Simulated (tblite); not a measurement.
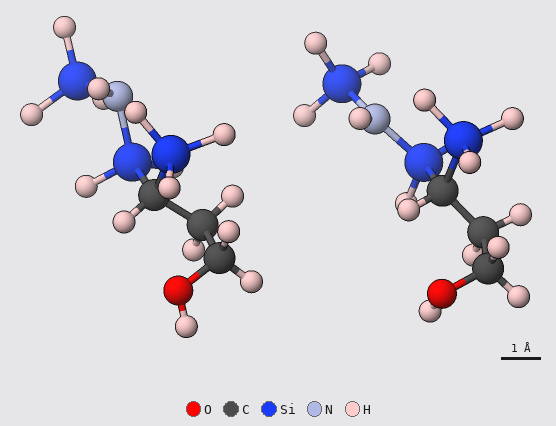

Two geometries of C3H15NOSi3, drawn at one scale. One is the start of a relaxation, the other its converged end. A ball-and-stick model, seen from a free direction.

These are results of tblite 0.8.0, GFN2-xTB geometry optimisation, gas phase, not measurements. 

> Which geometry has the lower energy?

The right one is the relaxed one. The atom that moves furthest after the best rigid fit is an H atom (1.30 Å). Largest moves by element: H 1.30 Å, N 0.81 Å, Si 0.55 Å, O 0.44 Å, C 0.40 Å. Among the contacts that change: N–Si 1.810 → 1.729 Å, C–Si 1.828 → 1.901 Å, N–Si 1.770 → 1.726 Å, H–N 1.037 → 1.006 Å. Bond angles that change, for instance: Si–N–Si 105.5° → 128.1°, O–C–H 115.3° → 105.4°, H–C–H 115.6° → 107.1°. Among other motions, groups turn about C–O by about 60°, C–Si by about 50°. After 233 geometry steps the energy has fallen by 108.5 kJ/mol.

Run time: the GFN2-xTB geometry optimisation behind this (23 atoms in its input) took 4.2 s (wall time) on one thread of Arm Neoverse N1, with a peak memory of 0.18 GiB. The host was shared with other jobs.
